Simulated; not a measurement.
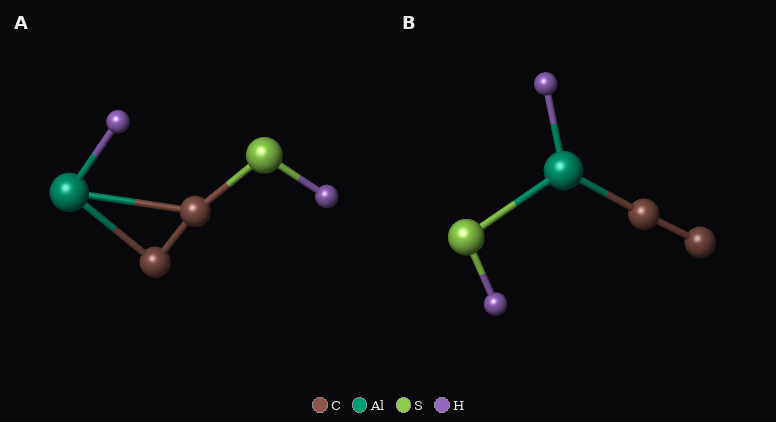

2 stationary structures of one formula. Charge −1, singlet. Geometries: PBE-D4/def2-SVPD. Electronic energies: PBE-D4/def2-SVPD, without zero-point energy. No frequency run is at hand to confirm each as a minimum.

Which structure is the most stable?

B is lowest (Cs); A lies 43.3 kcal/mol above it (Cs).

Timing: of two timed runs behind this (inputs of 6 atoms), the shorter needed 10 s of wall time and the longer 30 s, on 2 threads of Intel Xeon 6975P-C. The hosts were shared, and the program was a development build.
